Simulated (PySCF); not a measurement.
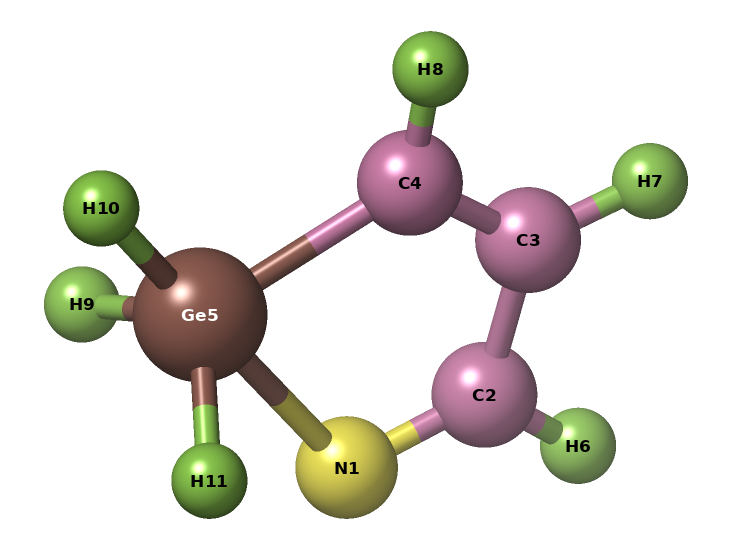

The species is neutral and a spin doublet. Computed geometry: GFN2-xTB optimisation. No frequency run is at hand to confirm it as a minimum. Electric field gradients from the ground-state density, UKS B3LYP, def2-TZVP-core on Ge, pcH-1 on C H N, non-relativistic (PySCF 2.14.0), non-relativistic apart from any core potentials.

Give the largest field-gradient component, the quadrupole coupling constant and the asymmetry for 14N at N1 (Q = 20.44 mb), 73Ge at Ge5 (Q = −196 mb), 2H at H6 (Q = 2.86 mb), 2H at H7 (Q = 2.86 mb).

```
atom  V_zz (a.u.)  e²qQ/h (MHz)     η
  N1       −0.845         −4.06  0.12
 Ge5       −0.581          26.8  0.50
  H6        0.296         0.199  0.04
  H7        0.314         0.211  0.07
```

The geometry is semi-empirical. Around Ge such bond lengths and angles can be off by a tenth of an ångström or more and by several degrees, and values that hang on the shape move with them.

Cost: the PySCF run behind this (11 atoms in its input) took 1.7 min on one thread of Arm Neoverse V1, with a peak memory of 0.99 GiB. The host was shared with other jobs.
